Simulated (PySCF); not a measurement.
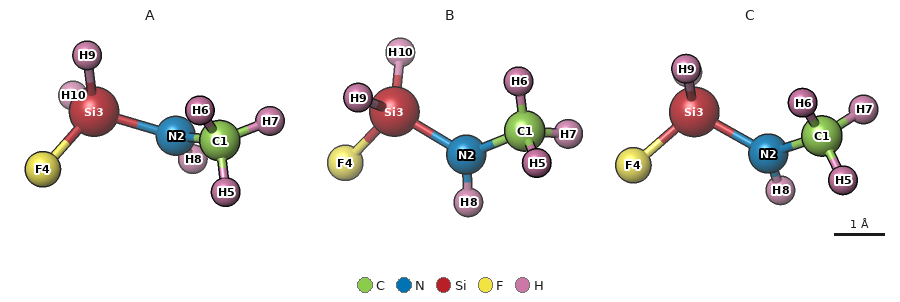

3 geometries from one relaxation of CH$_{6}$FNSi, in shuffled order. Style: ball-and-stick. Shown at a tilt.

The start comes from GFN2-xTB. Its atoms were then displaced at random by about 0.01 Å.

Theory: PySCF, PBE0-D3(BJ)/def2-SVP geometry optimisation, gas phase. 

Order the frames from highest to lowest energy.

Answer. B, C, A. They are steps 0, 9, 22, at +0.306 eV, +0.107 eV relative to the last. The largest move after the best rigid fit is that of H8, 1.29 Å. By element the largest moves are H 1.29 Å, F 1.27 Å, N 0.53 Å, C 0.26 Å, Si 0.09 Å. Among the contacts that change: C1–H6 1.058 → 1.101 Å, Si3–H10 1.459 → 1.486 Å, C1–N2 1.426 → 1.445 Å, N2–Si3 1.688 → 1.707 Å. Among the angles between lasting bonds that change: N2–Si3–F4 104.3° → 114.2°, N2–Si3–H10 114.3° → 108.0°, N2–Si3–H9 114.5° → 108.6°. Among other motions, groups turn about N2–Si3 by about 95°. Over 22 geometry steps the energy falls by 0.306 eV.

Time and hardware: the PBE0-D3(BJ)/def2-SVP geometry optimisation behind this (10 atoms in its input) needed 56 s on one thread of Arm Neoverse V2, with a peak memory of 0.38 GiB. The host was shared, so the time is rough.
